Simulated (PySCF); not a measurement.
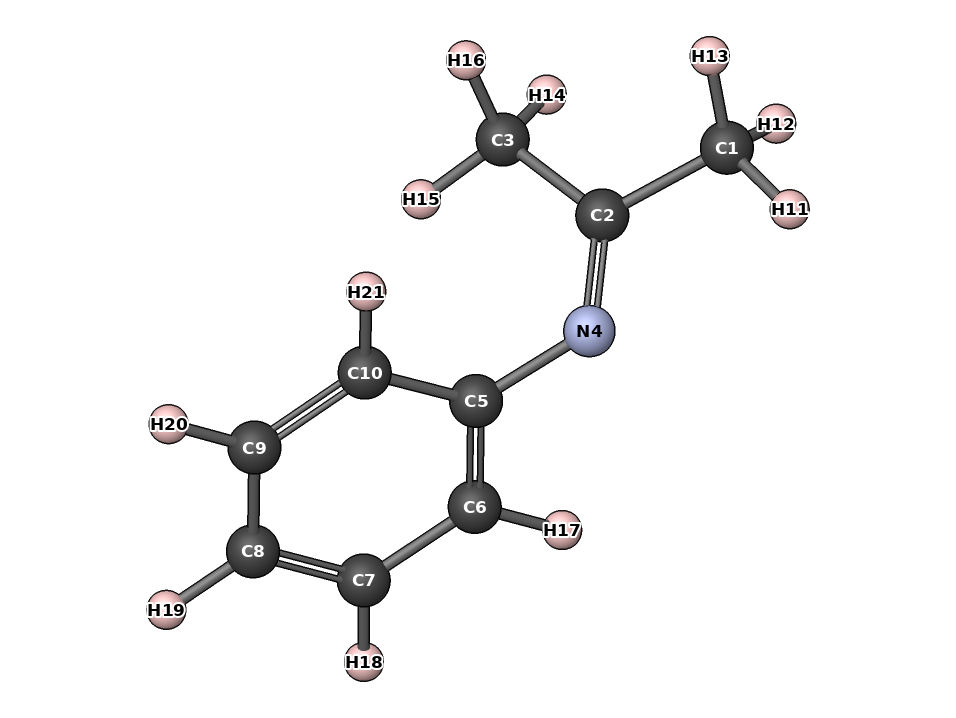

The questions are on Hirshfeld charges. The computed structure is the end point of a PBE0-D3(BJ)/def2-SVP optimisation. No frequency run is at hand to confirm it as a minimum. Method: PBE0/pcSseg-1 in chloroform (IEF-PCM) (PySCF 2.14.0).

Give the Hirshfeld charges atom by atom.

```json
{"atom": "C1", "value (e)": "−0.12"}
{"atom": "C2", "value (e)": "0.12"}
{"atom": "C3", "value (e)": "−0.12"}
{"atom": "N4", "value (e)": "−0.17"}
{"atom": "C5", "value (e)": "0.04"}
{"atom": "C6", "value (e)": "−0.07"}
{"atom": "C7", "value (e)": "−0.05"}
{"atom": "C8", "value (e)": "−0.07"}
{"atom": "C9", "value (e)": "−0.05"}
{"atom": "C10", "value (e)": "−0.07"}
{"atom": "H11", "value (e)": "0.04"}
{"atom": "H12", "value (e)": "0.06"}
{"atom": "H13", "value (e)": "0.05"}
{"atom": "H14", "value (e)": "0.06"}
{"atom": "H15", "value (e)": "0.04"}
{"atom": "H16", "value (e)": "0.06"}
{"atom": "H17", "value (e)": "0.05"}
{"atom": "H18", "value (e)": "0.05"}
{"atom": "H19", "value (e)": "0.05"}
{"atom": "H20", "value (e)": "0.05"}
{"atom": "H21", "value (e)": "0.05"}
```

The PBE0/pcSseg-1 NMR shielding run behind this (21 atoms in its input) needed 2.2 min of wall time on one thread (processor not recorded).
